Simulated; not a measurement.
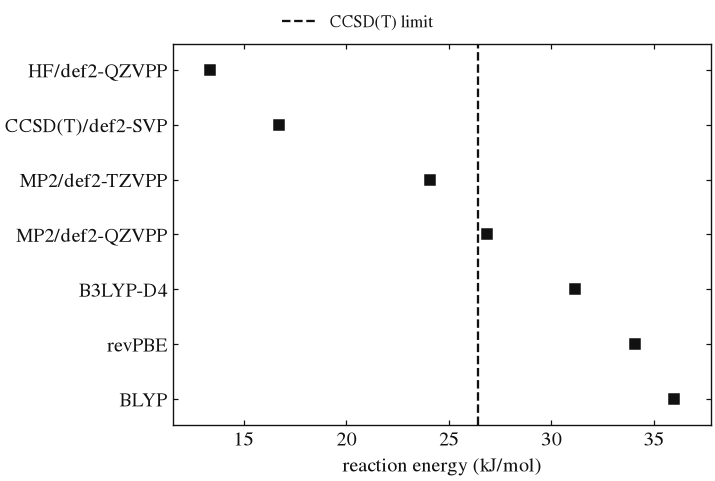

Electronic reaction energy of C₃H₉GaS₂ (C[CH](C)[Ga]([SH])[SH]) + GeHSF ([F][Ge][SH]) [singlet] → GaH₃S₃ ([SH][Ga]([SH])[SH]) + C₃H₇FGe (C[CH](C)[Ge][F]) [singlet] (SMILES in brackets) at several levels (functionals in def2-TZVPP unless a basis is named), isolated molecules at PBE0-D4 triple-zeta geometries, minima by their frequencies, no zero-point or thermal terms. The line is frozen-core CCSD(T) at the basis limit (MP2 extrapolated from triple and quadruple zeta, plus CCSD(T) less MP2 in a smaller set). No dispersion term is added to revPBE and BLYP. The distance of CCSD(T)/def2-SVP, MP2/def2-TZVPP and MP2/def2-QZVPP to the limit includes basis error.

**What do zero-point energy and temperature add?**

Zero-point change −2.2 kJ/mol; at 298.15 K and 1 bar the CCSD(T) limit plus thermal terms gives an enthalpy of reaction of 25.4 and a free energy of 21.9 kJ/mol (harmonic PBE0-D4 modes, ideal gas).

**What range do the values span, the line included?**

From 13.3 kJ/mol (HF/def2-QZVPP) to 36.0 kJ/mol (BLYP).

Caveats: no scalar relativity up to krypton; outer-core shells are correlated without core-valence functions, which makes the correlated values less sure; one conformer of each flexible molecule.
